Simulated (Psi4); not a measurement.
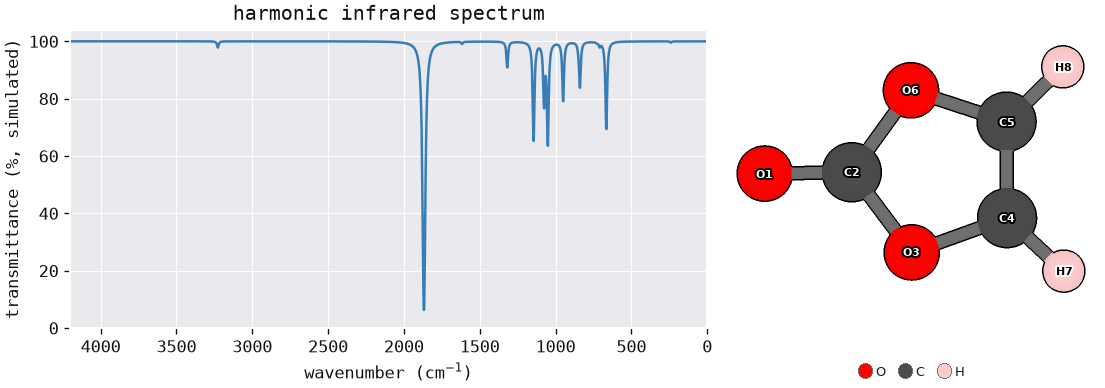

Infrared spectrum of C₃H₂O₃, SMILES O=c1occo1. Unscaled harmonic wavenumbers and double-harmonic intensities, BLYP/6-31G(d,p) (dispersion D4) with Psi4, at a geometry relaxed at this level, isolated molecule. Lorentzian lines of 12 cm⁻¹ full width. Close modes add up in the curve.

### Which lines are the most intense?

1868.0 cm⁻¹ (502.3 km/mol), 1051.1 cm⁻¹ (80.6 km/mol) and 1144.8 cm⁻¹ (77.9 km/mol).

### Which is the highest mode?

3251.2 cm⁻¹ (0.1 km/mol), a very weak line.

### List the modes.

```csv
cm⁻¹,km/mol
238.8,0.8
493.3,0.1
547.9,0.0
665.5,67.7
709.2,2.6
725.6,0.6
750.2,0.0
839.5,31.6
848.9,2.3
950.2,43.1
1051.1,80.6
1076.1,43.8
1144.8,77.9
1318.7,17.5
1616.6,1.4
1868.0,502.3
3227.3,4.0
3251.2,0.1
```

Caveats: double-zeta basis.

Timing: the Psi4 run behind this (8 atoms in its input) took 3.7 min of wall time on one thread of Intel Xeon 6975P-C (Granite Rapids). Command: `psi4 input.dat output.dat -n 1`. The host was shared with other jobs, which can slow a run.
